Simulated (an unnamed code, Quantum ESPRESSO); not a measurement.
# honeycomb SiC, 1 layer: response to a perpendicular field, part 3 of 5

How does honeycomb SiC, 1 layer respond to a gate-like field without added charge?

Quantum ESPRESSO 7.5; plane-wave DFT, RPBE, GBRV ultrasoft pseudopotentials made under PBE; geometry and cross-check by the unnamed code with PAW datasets.

So far. Step 3 (Self-consistent run: no field): The run needed 12 iterations to bring the estimated error under 1e-09 Ry. Step 4 (Electrostatic potential): The vacuum is flat to 0.1 meV/Å, so its level is well defined. Inside the slab the curve depends on the local part of the pseudopotentials; only the vacuum level has a meaning of its own.

### Step 5. Bands along a path: no field

A bands run reads the converged density and follows the path given under K_POINTS.

File f0.bands.in:

```
&control
  prefix = 'f0.bands'
  outdir = './out'
  pseudo_dir = './pseudo'
  calculation = 'bands'
  tefield = .true.
  dipfield = .true.
/
&system
  ibrav = 0
  nat = 2
  ntyp = 2
  ecutwfc = 40
  ecutrho = 200
  input_dft = 'rpbe'
  occupations = 'smearing'
  smearing = 'fd'
  degauss = 0.004
  edir = 3
  emaxpos = 0.97
  eopreg = 0.04
  eamp = 0.0
  nbnd = 10
/
&electrons
  conv_thr = 1e-07
  mixing_beta = 0.4
  electron_maxstep = 120
  mixing_mode = 'local-TF'
/
ATOMIC_SPECIES
  C   12.0110  c_pbe_v1.2.uspp.F.UPF
  Si  28.0850  si_pbe_v1.uspp.F.UPF
CELL_PARAMETERS angstrom
  3.09662585152473 0.00000000000000 0.00000000000000
  -1.54831292576236 2.68175665343603 -0.00000000000000
  0.00000000000000 -0.00000000000000 17.00000000000000
ATOMIC_POSITIONS crystal
  C   0.666666666667 0.333333333333 0.499999292395
  Si  0.333333333333 0.666666666667 0.500000707605
K_POINTS crystal_b
4
  0.0000000000 0.0000000000 0.0000000000 14
  0.5000000000 0.0000000000 0.0000000000 14
  0.3333333333 0.3333333333 0.0000000000 14
  0.0000000000 0.0000000000 0.0000000000 1
```

The run is started by

```console
> cp -r out/f0.save out/f0.bands.save
> cp out/f0.xml out/f0.bands.xml
> OMP_NUM_THREADS=1 mpirun -n 2 pw.x -nk 2 -in f0.bands.in > f0.bands.out
```

Output:

```text
[banner, memory and clock lines left out]
Program PWSCF v.7.5 starts

          URL

     Presently no symmetry can be used with electric field

     IMPORTANT: XC functional enforced from input :
     Exchange-correlation= RPBE
                           (   1   4  44   4   0   0   0)
     Any further DFT definition will be discarded
     Please, verify this is what you really want

     Atomic positions and unit cell read from directory:
     ./out/f0.bands.save/

     G-vector sticks info

     bravais-lattice index     =            0
     lattice parameter (alat)  =       5.8518  a.u.
     unit-cell volume          =     952.6944 (a.u.)^3
     number of atoms/cell      =            2
     number of atomic types    =            2
     number of electrons       =         8.00
     number of Kohn-Sham states=           10
     kinetic-energy cutoff     =      40.0000  Ry
     charge density cutoff     =     200.0000  Ry
     Exchange-correlation= RPBE
                           (   1   4  44   4   0   0   0)

     celldm(1)=   5.851775  celldm(2)=   0.000000  celldm(3)=   0.000000
     celldm(4)=   0.000000  celldm(5)=   0.000000  celldm(6)=   0.000000

     crystal axes: (cart. coord. in units of alat)
               a(1) = (   1.000000   0.000000   0.000000 )
               a(2) = (  -0.500000   0.866025  -0.000000 )
               a(3) = (   0.000000  -0.000000   5.489846 )

     reciprocal axes: (cart. coord. in units 2 pi/alat)
               b(1) = (  1.000000  0.577350  0.000000 )
               b(2) = ( -0.000000  1.154701  0.000000 )
               b(3) = ( -0.000000  0.000000  0.182154 )

     PseudoPot. # 1 for C  read from file:
     ./pseudo/c_pbe_v1.2.uspp.F.UPF
     Pseudo is Ultrasoft + core correction, Zval =  4.0
     Generated by new atomic code, or converted to UPF format
     Using radial grid of  721 points,  4 beta functions with:
                l(1) =   0
                l(2) =   0
                l(3) =   1
                l(4) =   1
     Q(r) pseudized with  8 coefficients,  rinner =    1.100   1.100   1.100

     PseudoPot. # 2 for Si read from file:
     ./pseudo/si_pbe_v1.uspp.F.UPF
     Pseudo is Ultrasoft + core correction, Zval =  4.0
     Generated by new atomic code, or converted to UPF format
     Using radial grid of  899 points,  6 beta functions with:
                l(1) =   0
                l(2) =   0
                l(3) =   1
                l(4) =   1
                l(5) =   2
                l(6) =   2
     Q(r) pseudized with  8 coefficients,  rinner =    0.900   0.900   0.900
                                                       0.900   0.900

     atomic species   valence    mass     pseudopotential
     C                 4.00    12.01100     C ( 1.00)
     Si                4.00    28.08500     Si( 1.00)

     No symmetry found

   Cartesian axes

     site n.     atom                  positions (alat units)
         1        C      tau(   1) = (   0.5000000   0.2886751   2.7449193  )
         2        Si     tau(   2) = (  -0.0000000   0.5773503   2.7449270  )

     number of k points=    43  Fermi-Dirac smearing, width (Ry)=  0.0040
                       cart. coord. in units 2pi/alat
        k(    1) = (   0.0000000   0.0000000   0.0000000), wk =   0.0465116
        k(    2) = (   0.0357143   0.0206197   0.0000000), wk =   0.0465116
        k(    3) = (   0.0714286   0.0412393   0.0000000), wk =   0.0465116
        k(    4) = (   0.1071429   0.0618590   0.0000000), wk =   0.0465116
        k(    5) = (   0.1428571   0.0824786   0.0000000), wk =   0.0465116
        k(    6) = (   0.1785714   0.1030983   0.0000000), wk =   0.0465116
        k(    7) = (   0.2142857   0.1237179   0.0000000), wk =   0.0465116
        k(    8) = (   0.2500000   0.1443376   0.0000000), wk =   0.0465116
        k(    9) = (   0.2857143   0.1649572   0.0000000), wk =   0.0465116
        k(   10) = (   0.3214286   0.1855769   0.0000000), wk =   0.0465116
        k(   11) = (   0.3571429   0.2061965   0.0000000), wk =   0.0465116
        k(   12) = (   0.3928571   0.2268162   0.0000000), wk =   0.0465116
        k(   13) = (   0.4285714   0.2474358   0.0000000), wk =   0.0465116
        k(   14) = (   0.4642857   0.2680555   0.0000000), wk =   0.0465116
        k(   15) = (   0.5000000   0.2886751   0.0000000), wk =   0.0465116
        k(   16) = (   0.4880952   0.3092948   0.0000000), wk =   0.0465116
        k(   17) = (   0.4761905   0.3299144   0.0000000), wk =   0.0465116
        k(   18) = (   0.4642857   0.3505341   0.0000000), wk =   0.0465116
        k(   19) = (   0.4523810   0.3711537   0.0000000), wk =   0.0465116
        k(   20) = (   0.4404762   0.3917734   0.0000000), wk =   0.0465116
        k(   21) = (   0.4285714   0.4123930   0.0000000), wk =   0.0465116
        k(   22) = (   0.4166667   0.4330127   0.0000000), wk =   0.0465116
        k(   23) = (   0.4047619   0.4536324   0.0000000), wk =   0.0465116
        k(   24) = (   0.3928571   0.4742520   0.0000000), wk =   0.0465116
        k(   25) = (   0.3809524   0.4948717   0.0000000), wk =   0.0465116
        k(   26) = (   0.3690476   0.5154913   0.0000000), wk =   0.0465116
        k(   27) = (   0.3571429   0.5361110   0.0000000), wk =   0.0465116
        k(   28) = (   0.3452381   0.5567306   0.0000000), wk =   0.0465116
        k(   29) = (   0.3333333   0.5773503   0.0000000), wk =   0.0465116
        k(   30) = (   0.3095238   0.5361110   0.0000000), wk =   0.0465116
        k(   31) = (   0.2857143   0.4948717   0.0000000), wk =   0.0465116
        k(   32) = (   0.2619048   0.4536324   0.0000000), wk =   0.0465116
        k(   33) = (   0.2380952   0.4123930   0.0000000), wk =   0.0465116
        k(   34) = (   0.2142857   0.3711537   0.0000000), wk =   0.0465116
        k(   35) = (   0.1904762   0.3299144   0.0000000), wk =   0.0465116
        k(   36) = (   0.1666667   0.2886751   0.0000000), wk =   0.0465116
        k(   37) = (   0.1428571   0.2474358   0.0000000), wk =   0.0465116
        k(   38) = (   0.1190476   0.2061965   0.0000000), wk =   0.0465116
        k(   39) = (   0.0952381   0.1649572   0.0000000), wk =   0.0465116
        k(   40) = (   0.0714286   0.1237179   0.0000000), wk =   0.0465116
        k(   41) = (   0.0476190   0.0824786   0.0000000), wk =   0.0465116
        k(   42) = (   0.0238095   0.0412393   0.0000000), wk =   0.0465116
        k(   43) = (   0.0000000   0.0000000   0.0000000), wk =   0.0465116

     Dense  grid:    45535 G-vectors     FFT dimensions: (  27,  27, 150)

     Smooth grid:    32583 G-vectors     FFT dimensions: (  24,  24, 135)

     The potential is recalculated from file :
     ./out/f0.bands.save/charge-density

     negative rho (up, down):  4.954E-04 0.000E+00

     Adding external electric field

     Computed dipole along edir(3) :
        Dipole                0.0000 Ry au,          0.0000 Debye
        Dipole field          0.0000 Ry au,

        Potential amp.       -0.0000 Ry
        Total length         30.8403 bohr

     Starting wfcs are    8 randomized atomic wfcs +    2 random wfcs

     Band Structure Calculation
     Davidson diagonalization with overlap
     c_bands:  1 eigenvalues not converged
     c_bands:  1 eigenvalues not converged
     c_bands:  1 eigenvalues not converged
     c_bands:  1 eigenvalues not converged

     ethr =  1.25E-09,  avg # of iterations = 71.5

     End of band structure calculation

          k = 0.0000 0.0000 0.0000 (  4031 PWs)   bands (ev):

   -16.4857  -6.5485  -4.1560  -4.1560   0.2479   1.7074   1.8594   3.1195
     3.4553   4.7025

          k = 0.0357 0.0206 0.0000 (  4027 PWs)   bands (ev):

   -16.4648  -6.5266  -4.2531  -4.1819   0.2843   1.7319   1.8881   3.1565
     3.4763   4.6467

          k = 0.0714 0.0412 0.0000 (  4029 PWs)   bands (ev):

   -16.4020  -6.4609  -4.5290  -4.2568   0.3866   1.8050   1.9723   3.2531
     3.5375   4.4999

          k = 0.1071 0.0619 0.0000 (  4022 PWs)   bands (ev):

   -16.2979  -6.3519  -4.9470  -4.3728   0.5399   1.9251   2.1081   3.3585
     3.6323   4.3374

          k = 0.1429 0.0825 0.0000 (  4032 PWs)   bands (ev):

   -16.1530  -6.2002  -5.4666  -4.5188   0.7299   2.0884   2.2893   3.3758
     3.7419   4.2882

          k = 0.1786 0.1031 0.0000 (  4026 PWs)   bands (ev):

   -15.9683  -6.0528  -6.0069  -4.6831   0.9432   2.2850   2.5023   3.2711
     3.8143   4.4281

          k = 0.2143 0.1237 0.0000 (  4042 PWs)   bands (ev):

   -15.7455  -6.6786  -5.7737  -4.8547   1.1594   2.4823   2.6931   3.1966
     3.7481   4.6945

          k = 0.2500 0.1443 0.0000 (  4046 PWs)   bands (ev):

   -15.4867  -7.3228  -5.5030  -5.0241   1.3395   2.5569   2.7648   3.3582
     3.6013   5.0311

          k = 0.2857 0.1650 0.0000 (  4072 PWs)   bands (ev):

   -15.1952  -7.9686  -5.1984  -5.1835   1.4269   2.2936   2.8578   3.6968
     3.7027   5.4118

          k = 0.3214 0.1856 0.0000 (  4080 PWs)   bands (ev):

   -14.8764  -8.6006  -5.3270  -4.8661   1.4052   1.7942   3.0993   4.0282
     4.1322   5.7877

          k = 0.3571 0.2062 0.0000 (  4092 PWs)   bands (ev):

   -14.5389  -9.2028  -5.4497  -4.5156   1.2348   1.3221   3.4704   4.4700
     4.6221   6.2236

          k = 0.3929 0.2268 0.0000 (  4100 PWs)   bands (ev):

   -14.1981  -9.7544  -5.5484  -4.1642   0.6940   1.2272   3.9264   4.9786
     5.1639   6.6850

          k = 0.4286 0.2474 0.0000 (  4086 PWs)   bands (ev):

   -13.8822 -10.2234  -5.6205  -3.8422   0.2261   1.1477   4.4316   5.5348
     5.7463   6.8507

          k = 0.4643 0.2681 0.0000 (  4080 PWs)   bands (ev):

   -13.6421 -10.5563  -5.6643  -3.6014  -0.1057   1.0963   4.9322   6.1105
     6.2590   6.6828

          k = 0.5000 0.2887 0.0000 (  4084 PWs)   bands (ev):

   -13.5488 -10.6807  -5.6791  -3.5091  -0.2289   1.0786   5.2140   6.1943
     6.5064   7.0687

          k = 0.4881 0.3093 0.0000 (  4090 PWs)   bands (ev):

   -13.5437 -10.6750  -5.7179  -3.5033  -0.2265   1.1256   5.2198   6.2037
     6.4971   7.0771

          k = 0.4762 0.3299 0.0000 (  4086 PWs)   bands (ev):

   -13.5287 -10.6579  -5.8306  -3.4859  -0.2195   1.2626   5.2370   6.2320
     6.4629   7.1009

          k = 0.4643 0.3505 0.0000 (  4100 PWs)   bands (ev):

   -13.5039 -10.6298  -6.0071  -3.4572  -0.2086   1.4789   5.2655   6.2793
     6.3849   7.1267

          k = 0.4524 0.3712 0.0000 (  4100 PWs)   bands (ev):

   -13.4697 -10.5910  -6.2342  -3.4175  -0.1948   1.7597   5.3047   6.2382
     6.3458   7.1643

          k = 0.4405 0.3918 0.0000 (  4084 PWs)   bands (ev):

   -13.4267 -10.5423  -6.4974  -3.3675  -0.1797   2.0886   5.3543   6.0147
     6.4318   7.2151

          k = 0.4286 0.4124 0.0000 (  4094 PWs)   bands (ev):

   -13.3759 -10.4848  -6.7833  -3.3083  -0.1651   2.4491   5.4135   5.7365
     6.5375   7.2842

          k = 0.4167 0.4330 0.0000 (  4096 PWs)   bands (ev):

   -13.3183 -10.4199  -7.0797  -3.2410  -0.1535   2.8247   5.4367   5.4820
     6.6630   7.3748

          k = 0.4048 0.4536 0.0000 (  4082 PWs)   bands (ev):

   -13.2557 -10.3500  -7.3751  -3.1675  -0.1473   3.1986   5.1425   5.5595
     6.8080   7.4872

          k = 0.3929 0.4743 0.0000 (  4086 PWs)   bands (ev):

   -13.1901 -10.2783  -7.6583  -3.0904  -0.1488   3.5523   4.8724   5.6465
     6.9708   7.6203

          k = 0.3810 0.4949 0.0000 (  4076 PWs)   bands (ev):

   -13.1246 -10.2094  -7.9174  -3.0130  -0.1593   3.8664   4.6396   5.7434
     7.1467   7.7724

          k = 0.3690 0.5155 0.0000 (  4086 PWs)   bands (ev):

   -13.0632 -10.1496  -8.1390  -2.9401  -0.1782   4.1217   4.4531   5.8485
     7.3255   7.9417

          k = 0.3571 0.5361 0.0000 (  4068 PWs)   bands (ev):

   -13.0108 -10.1058  -8.3085  -2.8779  -0.2023   4.3043   4.3186   5.9536
     7.4865   8.1251

          k = 0.3452 0.5567 0.0000 (  4072 PWs)   bands (ev):

   -12.9740 -10.0826  -8.4134  -2.8341  -0.2244   4.2386   4.4093   6.0387
     7.5993   8.3162

          k = 0.3333 0.5774 0.0000 (  4086 PWs)   bands (ev):

   -12.9600 -10.0772  -8.4479  -2.8176  -0.2343   4.2125   4.4420   6.0739
     7.6391   8.4394

          k = 0.3095 0.5361 0.0000 (  4082 PWs)   bands (ev):

   -13.0282 -10.0643  -8.3311  -2.8962  -0.1735   4.3076   4.3345   5.9086
     7.4301   7.8076

          k = 0.2857 0.4949 0.0000 (  4088 PWs)   bands (ev):

   -13.2431  -9.9480  -8.0475  -3.1354   0.0375   4.0666   4.5590   5.4946
     6.8096   6.9939

          k = 0.2619 0.4536 0.0000 (  4082 PWs)   bands (ev):

   -13.5761  -9.6859  -7.6710  -3.4945   0.3913   3.6996   4.8871   5.0070
     6.0968   6.2835

          k = 0.2381 0.4124 0.0000 (  4094 PWs)   bands (ev):

   -13.9725  -9.2992  -7.2415  -3.9144   0.8499   3.2741   4.5468   5.0135
     5.4116   5.9139

          k = 0.2143 0.3712 0.0000 (  4096 PWs)   bands (ev):

   -14.3872  -8.8194  -6.7839  -4.3503   1.3743   2.8217   4.1521   4.6185
     4.7860   5.8589

          k = 0.1905 0.3299 0.0000 (  4086 PWs)   bands (ev):

   -14.7913  -8.2708  -6.3175  -4.7740   1.9208   2.3693   3.8195   4.1290
     4.2484   5.3882

          k = 0.1667 0.2887 0.0000 (  4062 PWs)   bands (ev):

   -15.1676  -7.6718  -5.8609  -5.1683   1.9379   2.4031   3.4859   3.7488
     3.8704   4.9693

          k = 0.1429 0.2474 0.0000 (  4068 PWs)   bands (ev):

   -15.5057  -7.0389  -5.5224  -5.4328   1.5418   2.6001   3.1059   3.6609
     3.6959   4.6109

          k = 0.1190 0.2062 0.0000 (  4048 PWs)   bands (ev):

   -15.7990  -6.3900  -5.8296  -5.0505   1.1893   2.4464   2.7447   3.6365
     3.8028   4.3371

          k = 0.0952 0.1650 0.0000 (  4032 PWs)   bands (ev):

   -16.0433  -6.0854  -5.7485  -4.7284   0.8845   2.2080   2.4366   3.5831
     3.8008   4.2131

          k = 0.0714 0.1237 0.0000 (  4036 PWs)   bands (ev):

   -16.2356  -6.2867  -5.1481  -4.4761   0.6299   1.9959   2.1903   3.4544
     3.6837   4.2854

          k = 0.0476 0.0825 0.0000 (  4029 PWs)   bands (ev):

   -16.3742  -6.4318  -4.6379  -4.2971   0.4299   1.8372   2.0094   3.2953
     3.5638   4.4633

          k = 0.0238 0.0412 0.0000 (  4031 PWs)   bands (ev):

   -16.4578  -6.5193  -4.2843  -4.1910   0.2962   1.7401   1.8975   3.1685
     3.4832   4.6320

          k = 0.0000 0.0000 0.0000 (  4031 PWs)   bands (ev):

   -16.4857  -6.5485  -4.1560  -4.1560   0.2479   1.7074   1.8594   3.1195
     3.4553   4.7025

     XML data file, pseudopotentials, collected wavefunctions

Note: The following floating-point exceptions are signalling: IEEE_UNDERFLOW_FLAG IEEE_DENORMAL
Note: The following floating-point exceptions are signalling: IEEE_UNDERFLOW_FLAG IEEE_DENORMAL
```

Numbers from this step:

```
conduction bottom, on the run's zero : -0.2343 eV
```

Band numbers count within the set of bands kept for display. The electronic bands at the labelled points (eV, zero at the highest filled level of the SCF mesh; v1 is the highest filled band, c1 the lowest empty one):

| point | v3 | v2 | v1 | c1 | c2 | c3 | c4 |
| --- | --- | --- | --- | --- | --- | --- | --- |
| Γ | -3.73 | -1.34 | -1.34 | 3.07 | 4.53 | 4.68 | 5.94 |
| M | -7.86 | -2.86 | -0.69 | 2.59 | 3.90 | 8.03 | 9.01 |
| K | -7.26 | -5.63 | 0.00 | 2.58 | 7.03 | 7.26 | 8.89 |
| Γ | -3.73 | -1.34 | -1.34 | 3.07 | 4.53 | 4.68 | 5.94 |

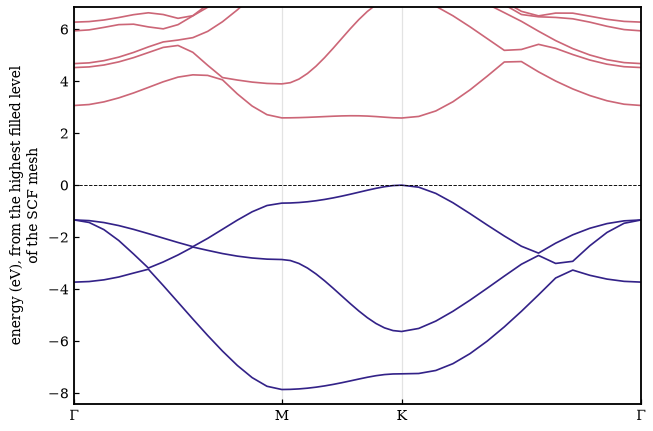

Electronic bands along the path; lines of filled and empty bands in two colours.

Along this path the valence top lies at K and the conduction bottom at K.

### Step 6. Self-consistent run: field 0.1 V/Å

eamp is the field in Hartree atomic units (1 a.u. = 51.42 V/Å). With dipfield on, it is the field in the vacuum beside an isolated sheet. The run starts from the density of the one before.

File f1.in:

```
&control
  prefix = 'f1'
  outdir = './out'
  pseudo_dir = './pseudo'
  calculation = 'scf'
  tprnfor = .true.
  tefield = .true.
  dipfield = .true.
/
&system
  ibrav = 0
  nat = 2
  ntyp = 2
  ecutwfc = 40
  ecutrho = 200
  input_dft = 'rpbe'
  occupations = 'smearing'
  smearing = 'fd'
  degauss = 0.004
  edir = 3
  emaxpos = 0.97
  eopreg = 0.04
  eamp = 0.00194469
/
&electrons
  conv_thr = 1e-09
  mixing_beta = 0.4
  electron_maxstep = 120
  mixing_mode = 'plain'
  startingpot = 'file'
/
ATOMIC_SPECIES
  C   12.0110  c_pbe_v1.2.uspp.F.UPF
  Si  28.0850  si_pbe_v1.uspp.F.UPF
CELL_PARAMETERS angstrom
  3.09662585152473 0.00000000000000 0.00000000000000
  -1.54831292576236 2.68175665343603 -0.00000000000000
  0.00000000000000 -0.00000000000000 17.00000000000000
ATOMIC_POSITIONS crystal
  C   0.666666666667 0.333333333333 0.499999292395
  Si  0.333333333333 0.666666666667 0.500000707605
K_POINTS automatic
  12 12 1 0 0 0
```

The run is started by

```console
> cp -r out/f0.save out/f1.save
> OMP_NUM_THREADS=1 mpirun -n 2 pw.x -nk 2 -in f1.in > f1.out
```

Output:

```text
[banner, memory and clock lines left out]
Program PWSCF v.7.5 starts
[...]
number of electrons       =         8.00
     number of Kohn-Sham states=            8
     kinetic-energy cutoff     =      40.0000  Ry
     charge density cutoff     =     200.0000  Ry
[...]
number of k points=    74  Fermi-Dirac smearing, width (Ry)=  0.0040
[...]
Dense  grid:    45535 G-vectors     FFT dimensions: (  27,  27, 150)
[...]
The initial density is read from file :
[...]
negative rho (up, down):  4.954E-04 0.000E+00
[...]
Starting wfcs are    8 randomized atomic wfcs
[...]
negative rho (up, down):  4.955E-04 0.000E+00
[...]
estimated scf accuracy    <       0.00046906 Ry
[...]
negative rho (up, down):  4.957E-04 0.000E+00
[...]
estimated scf accuracy    <       0.00012303 Ry
[...]
negative rho (up, down):  4.958E-04 0.000E+00
[...]
estimated scf accuracy    <       0.00000058 Ry
[...]
negative rho (up, down):  4.956E-04 0.000E+00
[...]
estimated scf accuracy    <       0.00000024 Ry
[...]
negative rho (up, down):  4.955E-04 0.000E+00
[...]
estimated scf accuracy    <          8.4E-09 Ry
[...]
negative rho (up, down):  4.954E-04 0.000E+00
[...]
estimated scf accuracy    <          1.6E-09 Ry
[...]
negative rho (up, down):  4.953E-04 0.000E+00
[...]
Computed dipole along edir(3) :
        Dipole                0.0237 Ry au,          0.0602 Debye
        Dipole field          0.0003 Ry au,
        E field amplitude [Ha a.u.]:  1.9447E-03
        Potential amp.        0.1007 Ry
        Total length         30.8403 bohr
[...]
the Fermi energy is    -1.4752 ev
!    total energy              =     -21.06673219 Ry
     estimated scf accuracy    <          8.2E-11 Ry
     smearing contrib. (-TS)   =      -0.00000000 Ry
     internal energy E=F+TS    =     -21.06673219 Ry
[...]
one-electron contribution =    -111.41660623 Ry
     hartree contribution      =      57.20831821 Ry
     xc contribution           =      -7.98638004 Ry
     ewald contribution        =      41.12802063 Ry
     electric field correction =      -0.00008475 Ry
     convergence has been achieved in   7 iterations
     negative rho (up, down):  4.953E-04 0.000E+00
[...]
Total force =     0.001290     Total SCF correction =     0.000022
[...]
```

Numbers from this step:

- free energy: -286.6275 eV
- Fermi energy: -1.475 eV
- dipole along the normal: 0.01253 e·Å
- valence top, on the run's zero: -2.804 eV
- conduction bottom, on the run's zero: -0.2206 eV

The dipole goes from 0.0000 to 0.0125 e Å, 0.1253 e Å per V/Å.

### Step 7. Electrostatic potential

File f1.pot.in:

```
&inputpp
  prefix = 'f1'
  outdir = './out'
  filplot = 'f1.pot.dat'
  plot_num = 11
/
```

The run is started by

```console
> OMP_NUM_THREADS=1 mpirun -n 2 pp.x -in f1.pot.in > f1.pot.out
```

Read from the output:

```
slope of the potential above                                          : 0.1000 eV/Å
upper vacuum line continued to the top atoms, over the valence top    : 4.810 eV
slope of the potential below                                          : 0.09997 eV/Å
lower vacuum line continued to the bottom atoms, over the valence top : 5.083 eV
```

The slope in the vacuum is 0.100 eV/Å for an applied 0.10 V/Å, as it should be.

[end of part 3 of 5]

[Logs are printed without paths, hosts, clocks, repeated set-up lines and the standing remarks that a program may print on its own settings, such as how far it seeks lower states.]

[Hosts, paths, dates, database ids (printed as entryN), source tags and the programs' standing remarks are cut or masked in the printed files.]

[Maps of the electrostatic potential energy from the unnamed code leave out the sawtooth potential of an applied field or a dipole correction, so their vacuum need not be flat; planar profiles and work functions include it.]
